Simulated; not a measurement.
## Run report: Si$_{16}$O, geometry relaxation (part 3 of 3)

The same run, continued: Si$_{16}$O (defect cell, 17 atoms in the cell); DFT LDA, scalar-relativistic, plane waves, PAW, PAW set soft_1, spin-polarised; cutoff 420 eV, 2×2×2 k-mesh, Fermi–Dirac smearing of 0.05 eV, collinear spins. It belongs to a series of runs on one base structure; here: start relaxed.

Geometry of the input (Å; fractional positions):
```
0.0000  5.4300  5.4300
5.4300  0.0000  5.4300
5.4300  5.4300  0.0000
Si 0.0000  0.0000  0.0000
Si 0.1250  0.1250  0.1250
Si -0.0000  0.0000  0.5000
Si 0.1250  0.1250  0.6250
Si -0.0000  0.5000  0.0000
Si 0.1250  0.6250  0.1250
Si -0.0000  0.5000  0.5000
Si 0.1250  0.6250  0.6250
Si 0.5000  -0.0000  0.0000
Si 0.6250  0.1250  0.1250
Si 0.5000  0.0000  0.5000
Si 0.6250  0.1250  0.6250
Si 0.5000  0.5000  0.0000
Si 0.6250  0.6250  0.1250
Si 0.5000  0.5000  0.5000
Si 0.6250  0.6250  0.6250
O  0.7485  0.7525  0.7518
```

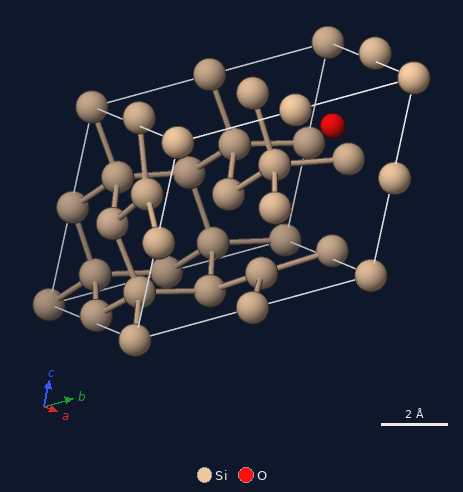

The geometry at step 7 of the log (ball-and-stick view of the cell of the calculation, seen slightly off an axis).

## Trajectory as extended XYZ, continued
```
17
Lattice="0.0000 5.4300 5.4300 5.4300 0.0000 5.4300 5.4300 5.4300 0.0000" Properties=species:S:1:pos:R:3:forces:R:3 step=2 energy=-10288.92057
Si   -0.0013   -0.0001   -0.0003   -0.0066  -0.0003  -0.0014
Si    1.3624    1.3627    1.3626    0.0272   0.0273   0.0274
Si    2.7140    2.7149    0.0079   -0.0091  -0.0023   0.1293
Si    4.0665    4.0664    1.3635   -0.0225  -0.0234   0.0232
Si    2.7140    0.0078    2.7148   -0.0091   0.1269  -0.0036
Si    4.0664    1.3636    4.0663   -0.0219   0.0225  -0.0227
Si    5.4235    2.7149    2.7148   -0.1098  -0.0003  -0.0016
Si    6.8071    4.0530    4.0529    0.2469  -0.2514  -0.2523
Si    0.0082    2.7149    2.7148    0.1400  -0.0012  -0.0024
Si    1.3626    4.0670    4.0670    0.0260  -0.0263  -0.0262
Si    2.7140    5.4223    2.7147   -0.0083  -0.1245  -0.0004
Si    4.0520    6.8075    4.0524   -0.3210   0.3114  -0.3137
Si    2.7140    2.7149    5.4225   -0.0084   0.0009  -0.1222
Si    4.0521    4.0526    6.8074   -0.3106  -0.3022   0.3001
Si    5.4299    5.4300    5.4300    0.0223   0.0020   0.0052
Si    6.8069    6.8068    6.8068    0.2275   0.2303   0.2297
O     8.1763    8.1475    8.1522    0.1375   0.0107   0.0317
17
Lattice="0.0000 5.4300 5.4300 5.4300 0.0000 5.4300 5.4300 5.4300 0.0000" Properties=species:S:1:pos:R:3:forces:R:3 step=3 energy=-10289.13700
Si   -0.0067   -0.0008   -0.0016    0.0104   0.0005   0.0019
Si    1.3541    1.3534    1.3538    0.0510   0.0569   0.0576
Si    2.7082    2.7177    0.0648   -0.0395  -0.0079  -0.0295
Si    4.0748    4.0709    1.3595   -0.0715  -0.0606   0.0542
Si    2.7088    0.0633    2.7167   -0.0374  -0.0493  -0.0102
Si    4.0740    1.3598    4.0708   -0.0728   0.0569  -0.0629
Si    5.3816    2.7135    2.7132    0.1977  -0.0049  -0.0053
Si    6.8637    3.9984    3.9983   -0.0617  -0.0866  -0.1072
Si    0.0700    2.7151    2.7135    0.0916  -0.0086  -0.0152
Si    1.3559    4.0749    4.0754    0.0432  -0.0590  -0.0590
Si    2.7074    5.3685    2.7100   -0.0301   0.0771  -0.0064
Si    3.9801    6.8778    3.9822   -0.5836   0.4168  -0.4636
Si    2.7080    2.7109    5.3703   -0.0288  -0.0048   0.0960
Si    3.9827    3.9849    6.8752   -0.5267  -0.3897   0.3454
Si    5.4157    5.4288    5.4266    0.2774   0.0308   0.0645
Si    6.8581    6.8559    6.8560   -0.1930  -0.0613  -0.0823
O     8.2323    8.1537    8.1658    0.9739   0.0936   0.2218
17
Lattice="0.0000 5.4300 5.4300 5.4300 0.0000 5.4300 5.4300 5.4300 0.0000" Properties=species:S:1:pos:R:3:forces:R:3 step=4 energy=-10289.43116
Si   -0.0159   -0.0020   -0.0038    0.0276   0.0003   0.0064
Si    1.3508    1.3420    1.3437    0.0616   0.0505   0.0490
Si    2.6952    2.7265    0.1331    0.0015  -0.2210  -0.5777
Si    4.0802    4.0709    1.3620   -0.0347  -0.0058   0.0024
Si    2.6974    0.1283    2.7240   -0.0123  -0.6086  -0.1925
Si    4.0782    1.3626    4.0704   -0.0305  -0.0003  -0.0053
Si    5.3427    2.7096    2.7090    0.8742   0.0316   0.0254
Si    6.9296    3.9319    3.9315   -0.5057   0.3489   0.3507
Si    0.1609    2.7158    2.7109   -0.1881  -0.0825  -0.0430
Si    1.3564    4.0833    4.0849    0.0369  -0.0298  -0.0339
Si    2.6910    5.3098    2.6963    0.0763   0.6978   0.1939
Si    3.8682    6.9925    3.8687   -0.3792   0.3150  -0.3537
Si    2.6932    2.6989    5.3147    0.0580   0.1706   0.7188
Si    3.8770    3.8779    6.9833   -0.3721  -0.3751   0.3474
Si    5.3850    5.4240    5.4186    0.7083   0.0942   0.1494
Si    6.9032    6.9034    6.9030   -0.8857  -0.7473  -0.7494
O     8.3754    8.1713    8.2002    0.5644   0.3615   0.1123
17
Lattice="0.0000 5.4300 5.4300 5.4300 0.0000 5.4300 5.4300 5.4300 0.0000" Properties=species:S:1:pos:R:3:forces:R:3 step=5 energy=-10289.74400
Si    0.0009   -0.0042   -0.0007   -0.0247  -0.0141  -0.0119
Si    1.3832    1.3386    1.3438   -0.0379  -0.0598  -0.0566
Si    2.7025    2.7366    0.1369    0.0702  -0.1350  -0.5443
Si    4.0971    4.0661    1.3800    0.0493   0.0468  -0.0301
Si    2.7037    0.1278    2.7389    0.0595  -0.5242  -0.1131
Si    4.0957    1.3752    4.0705    0.0453  -0.0234   0.0399
Si    5.3970    2.7023    2.7060    0.7387   0.0023   0.0163
Si    6.9013    3.9786    3.9813   -0.7708   0.3655   0.3542
Si    0.2191    2.7186    2.7095   -0.3309  -0.0541  -0.0261
Si    1.3963    4.0865    4.0913   -0.0294   0.0659   0.0677
Si    2.6963    5.3323    2.6884    0.0853   0.6204   0.1056
Si    3.8277    7.0715    3.8072    0.1007  -0.2850   0.1377
Si    2.6948    2.6838    5.3405    0.0748   0.0870   0.5992
Si    3.8406    3.8274    7.0485   -0.0879  -0.1475   0.0408
Si    5.2682    5.4043    5.3846    0.9848   0.1048   0.1826
Si    6.8224    6.8062    6.8114   -1.0103  -0.6855  -0.7095
O     8.4218    8.1950    8.2123    0.0862   0.6371  -0.0517
17
Lattice="0.0000 5.4300 5.4300 5.4300 0.0000 5.4300 5.4300 5.4300 0.0000" Properties=species:S:1:pos:R:3:forces:R:3 step=6 energy=-10290.09500
Si    0.0023   -0.0083   -0.0023   -0.0467  -0.0107  -0.0082
Si    1.4028    1.3300    1.3363    0.0430  -0.0001  -0.0098
Si    2.7088    2.7424    0.1014   -0.0779  -0.0616  -0.1444
Si    4.1056    4.0620    1.3932    0.0192   0.0458  -0.0655
Si    2.7091    0.0949    2.7479   -0.0670  -0.0457  -0.0931
Si    4.1050    1.3866    4.0688    0.0094  -0.0563   0.0392
Si    5.4621    2.6937    2.7004    0.1270  -0.0466  -0.0416
Si    6.8151    4.0471    4.0471   -0.2017   0.1300   0.1734
Si    0.2325    2.7151    2.7098   -0.0061  -0.0668  -0.0778
Si    1.4228    4.0924    4.0983   -0.0102   0.0400   0.0413
Si    2.6933    5.3844    2.6754   -0.0793   0.1465  -0.0716
Si    3.8361    7.0816    3.7975    0.0806  -0.0658   0.0503
Si    2.6902    2.6672    5.3914   -0.0552  -0.0438   0.0692
Si    3.8410    3.8089    7.0683    0.1724   0.1281  -0.1756
Si    5.2885    5.3888    5.3771    0.0056  -0.1622  -0.1329
Si    6.6960    6.6984    6.7031    0.0858   0.0695   0.0976
O     8.4574    8.2614    8.2368    0.0010  -0.0003   0.3495
17
Lattice="0.0000 5.4300 5.4300 5.4300 0.0000 5.4300 5.4300 5.4300 0.0000" Properties=species:S:1:pos:R:3:forces:R:3 step=7 energy=-10290.14962
Si   -0.0130   -0.0215   -0.0191   -0.0174  -0.0210  -0.0204
Si    1.3971    1.3128    1.3143   -0.0186  -0.0302  -0.0385
Si    2.6938    2.7285    0.0886    0.0084  -0.0285  -0.0147
Si    4.0889    4.0625    1.3826   -0.0359  -0.0201  -0.0172
Si    2.6932    0.0866    2.7297   -0.0011   0.0008  -0.0316
Si    4.0870    1.3789    4.0653   -0.0297  -0.0169  -0.0196
Si    5.4511    2.6910    2.6953    0.0507  -0.0003  -0.0042
Si    6.8036    4.0480    4.0495    0.0101  -0.0575  -0.0595
Si    0.2366    2.6940    2.6885    0.0471  -0.0469  -0.0452
Si    1.4220    4.0855    4.0879   -0.0782   0.0258   0.0204
Si    2.6853    5.4048    2.6685    0.0609   0.0559  -0.0758
Si    3.8734    7.0532    3.8237   -0.1406   0.1044  -0.0543
Si    2.6824    2.6637    5.4070    0.0587  -0.0721   0.0434
Si    3.8729    3.8287    7.0455   -0.1220  -0.0562   0.1038
Si    5.2961    5.3724    5.3680   -0.0650  -0.0041   0.0109
Si    6.6907    6.7010    6.7059    0.0247   0.0708   0.0627
O     8.5075    8.3564    8.3494    0.2480   0.0961   0.1400
17
Lattice="0.0000 5.4300 5.4300 5.4300 0.0000 5.4300 5.4300 5.4300 0.0000" Properties=species:S:1:pos:R:3:forces:R:3 step=8 energy=-10290.18538
Si   -0.0348   -0.0418   -0.0412    0.0348  -0.0138  -0.0160
Si    1.3843    1.2856    1.2838   -0.0647  -0.0612  -0.0631
Si    2.6806    2.7131    0.0878   -0.0281  -0.0215   0.1116
Si    4.0754    4.0546    1.3730   -0.0502  -0.0397   0.0018
Si    2.6791    0.0886    2.7114   -0.0338   0.1024  -0.0163
Si    4.0741    1.3711    4.0547   -0.0473   0.0005  -0.0410
Si    5.4439    2.6898    2.6915    0.0376   0.0516   0.0501
Si    6.8017    4.0406    4.0416    0.0570  -0.0587  -0.0701
Si    0.2556    2.6697    2.6677   -0.0430  -0.0173  -0.0133
Si    1.4213    4.0795    4.0793   -0.0300  -0.0235  -0.0260
Si    2.6859    5.4167    2.6549    0.0820   0.1159   0.0267
Si    3.8785    7.0557    3.8243    0.0176  -0.1421   0.0585
Si    2.6835    2.6525    5.4154    0.0767   0.0193   0.1223
Si    3.8756    3.8223    7.0540    0.0308   0.0864  -0.1730
Si    5.2953    5.3624    5.3668   -0.0464   0.1168   0.1125
Si    6.6848    6.7084    6.7117   -0.0480  -0.0751  -0.0900
O     8.5839    8.4779    8.4739    0.0549  -0.0401   0.0252
17
Lattice="0.0000 5.4300 5.4300 5.4300 0.0000 5.4300 5.4300 5.4300 0.0000" Properties=species:S:1:pos:R:3:forces:R:3 step=9 energy=-10290.21358
Si   -0.0764   -0.0926   -0.0932    0.0015  -0.0418  -0.0455
Si    1.3262    1.2369    1.2341   -0.0742  -0.0905  -0.0851
Si    2.6527    2.6812    0.1095   -0.0605   0.0836   0.0863
Si    4.0526    4.0360    1.3730    0.0428   0.0023   0.0347
Si    2.6501    0.1102    2.6790   -0.0575   0.0637   0.0937
Si    4.0521    1.3719    4.0337    0.0414   0.0364   0.0008
Si    5.4520    2.6999    2.6994   -0.0298   0.0382   0.0440
Si    6.8216    4.0411    4.0430    0.0808  -0.0683  -0.0904
Si    0.2528    2.6364    2.6370   -0.0700   0.0711   0.0739
Si    1.4256    4.0537    4.0523    0.0587  -0.0152  -0.0131
Si    2.7026    5.4430    2.6567   -0.0539   0.0140   0.0672
Si    3.9008    7.0458    3.8583    0.0351  -0.0435  -0.0061
Si    2.7019    2.6561    5.4400   -0.0616   0.0552   0.0263
Si    3.8981    3.8540    7.0467    0.0298   0.0142  -0.0384
Si    5.3044    5.3727    5.3781   -0.0466   0.1199   0.1147
Si    6.6928    6.7195    6.7202   -0.0704  -0.1149  -0.1278
O     8.6588    8.5808    8.5826    0.2345  -0.1243  -0.1351
17
Lattice="0.0000 5.4300 5.4300 5.4300 0.0000 5.4300 5.4300 5.4300 0.0000" Properties=species:S:1:pos:R:3:forces:R:3 step=10 energy=-10290.22435
Si   -0.1143   -0.1405   -0.1421   -0.0299   0.0006   0.0020
Si    1.2775    1.1918    1.1902    0.0168  -0.0410  -0.0325
Si    2.6340    2.6645    0.1334   -0.0367   0.0611  -0.0239
Si    4.0321    4.0364    1.3896    0.0562   0.0247  -0.0128
Si    2.6320    0.1353    2.6650   -0.0283  -0.0592   0.0635
Si    4.0320    1.3911    4.0350    0.0566  -0.0112   0.0263
Si    5.4531    2.7052    2.7040   -0.0155  -0.0113  -0.0100
Si    6.8455    4.0353    4.0366    0.0617  -0.0145  -0.0307
Si    0.2623    2.6177    2.6186    0.0132  -0.0045  -0.0110
Si    1.4403    4.0351    4.0342   -0.0046   0.0387   0.0405
Si    2.6946    5.4774    2.6656   -0.0281  -0.0772  -0.0059
Si    3.9318    7.0386    3.8815   -0.0389   0.0415   0.0610
Si    2.6954    2.6671    5.4767   -0.0347  -0.0094  -0.0643
Si    3.9307    3.8816    7.0409   -0.0450   0.0591   0.0848
Si    5.2831    5.3652    5.3670    0.0298   0.0489   0.0538
Si    6.6652    6.7033    6.7024    0.0081   0.0399   0.0349
O     8.7735    8.6417    8.6515    0.0194  -0.0860  -0.1755
17
Lattice="0.0000 5.4300 5.4300 5.4300 0.0000 5.4300 5.4300 5.4300 0.0000" Properties=species:S:1:pos:R:3:forces:R:3 step=11 energy=-10290.24113
Si   -0.1076   -0.1394   -0.1399    0.0008  -0.0039  -0.0039
Si    1.3098    1.1794    1.1796    0.0228  -0.0306  -0.0317
Si    2.6195    2.6846    0.0956    0.0177   0.0543  -0.0901
Si    4.0299    4.0307    1.3722   -0.0053  -0.0024   0.0073
Si    2.6199    0.0979    2.6856    0.0194  -0.1021   0.0567
Si    4.0301    1.3746    4.0318   -0.0052   0.0037  -0.0004
Si    5.4367    2.7152    2.7148    0.0098   0.0109   0.0078
Si    6.7679    4.0818    4.0813   -0.0193   0.0123   0.0076
Si    0.2797    2.6048    2.6045    0.0201   0.0155   0.0175
Si    1.4364    4.0304    4.0314   -0.0145   0.0049   0.0045
Si    2.6986    5.4615    2.6639    0.0059  -0.0053  -0.0198
Si    3.9429    7.0252    3.8753   -0.0863   0.0379   0.0514
Si    2.6993    2.6651    5.4639    0.0059  -0.0167  -0.0036
Si    3.9433    3.8773    7.0282   -0.0942   0.0430   0.0484
Si    5.2587    5.4140    5.4139    0.0591  -0.0112  -0.0118
Si    6.6787    6.7296    6.7298    0.0137   0.0280   0.0280
O     8.8247    8.6139    8.6186    0.0495  -0.0382  -0.0679
17
Lattice="0.0000 5.4300 5.4300 5.4300 0.0000 5.4300 5.4300 5.4300 0.0000" Properties=species:S:1:pos:R:3:forces:R:3 step=12 energy=-10290.24555
Si   -0.0947   -0.1354   -0.1352    0.0027   0.0139   0.0135
Si    1.3335    1.1804    1.1812   -0.0116   0.0014   0.0005
Si    2.6236    2.6985    0.0811   -0.0140  -0.0149   0.0065
Si    4.0307    4.0344    1.3697    0.0164   0.0173  -0.0152
Si    2.6239    0.0805    2.6992   -0.0127   0.0063  -0.0154
Si    4.0309    1.3696    4.0346    0.0166  -0.0140   0.0184
Si    5.4285    2.7220    2.7220   -0.0089  -0.0296  -0.0292
Si    6.7523    4.0883    4.0886   -0.0345   0.0462   0.0472
Si    0.2788    2.6018    2.6019    0.0502  -0.0172  -0.0185
Si    1.4357    4.0267    4.0264   -0.0303   0.0130   0.0138
Si    2.6982    5.4588    2.6626   -0.0050  -0.0090  -0.0178
Si    3.9354    7.0261    3.8724   -0.0117  -0.0386   0.0517
Si    2.6985    2.6633    5.4585   -0.0039  -0.0174  -0.0061
Si    3.9353    3.8724    7.0270   -0.0119   0.0457  -0.0285
Si    5.2655    5.4253    5.4246   -0.0124  -0.0252  -0.0246
Si    6.6803    6.7424    6.7416    0.0254   0.0133   0.0154
O     8.8123    8.5915    8.5941    0.0453   0.0087  -0.0117
```

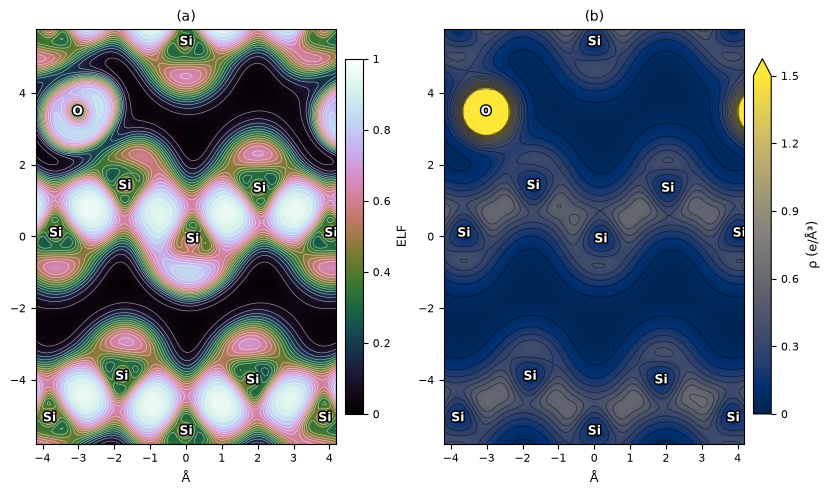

(a) electron localisation function; (b) valence pseudo-density on the (011̄) plane of the calculation cell. The section cuts through Si and O sites. Si–Si (2.27 Å): the density is about 0.61 e/Å³ at the midpoint, a local maximum along the line; the ELF peaks at about 0.95 between the atoms, which marks a covalent bond. Si–Si (2.35 Å): ρ at the midpoint is about 0.57 e/Å³, a local maximum along the line; the ELF peaks at about 0.95 between the atoms, which marks a shared electron pair. Away from the nuclei the density in this plane falls to 0.02 e/Å³ at its lowest. In a PAW calculation such maps are meaningful between the atoms, not at the nuclei.

## Summary

```csv
quantity,value
outcome,converged
electrons treated,70
free energy,−10290.2455 eV
Fermi energy,6.471 eV
net moment of the cell,0.00 μB
integrated absolute moment,0.00 μB
final volume,320.21 Å³
largest force (length of the vector) at the end,0.075 eV/Å
wall time,3.2 min
peak memory,0.68 GiB
```

## Notes

The program warns: the PAW datasets were made with another functional; starting moments were lost or changed. The input asks for low accuracy. The k-point mesh may be coarse for a cell of this size, so the results may not be converged.

Hardware used: one thread of Intel Xeon Platinum 8488C (Sapphire Rapids). The host was shared with other jobs. The program was a development build.
